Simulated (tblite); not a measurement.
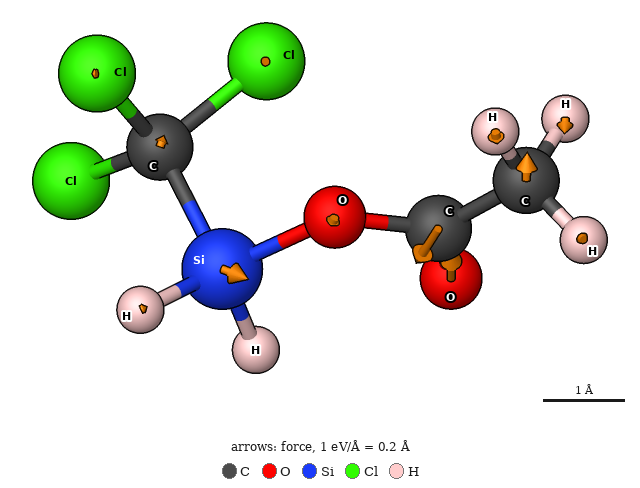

Starting geometry of C3H5Cl3O2Si with the computed forces as orange arrows. A ball-and-stick model, seen at a tilt.

Level of theory: tblite 0.8.0, GFN2-xTB geometry optimisation, gas phase. 

**What follows when this structure is relaxed?**

It isn't relaxed: the largest force vector, on a C atom, is 3.99 eV/Å. The final displacements have little in common with the starting forces (cosine between the two patterns 0.19). After 161 geometry steps the energy has fallen by 0.664 eV. The largest move after the best rigid fit is that of an O atom, 1.59 Å. By element the largest moves are O 1.59 Å, Cl 0.83 Å, H 0.83 Å, Si 0.49 Å, C 0.43 Å. Among the contacts that change: O–Si 1.750 → 1.641 Å, C–O 1.249 → 1.198 Å, C–Si 1.886 → 1.930 Å, C–H 1.127 → 1.088 Å. Among the angles between lasting bonds that change: C–C–O 118.1° → 112.4°, Si–C–Cl 105.7° → 110.8°, Cl–C–Cl 113.5° → 108.6°. Among other motions, groups turn about O–Si by about 80°, C–C by about 65°. Cost: 1.5 s on 1 thread of Arm Neoverse V2, on a shared host.
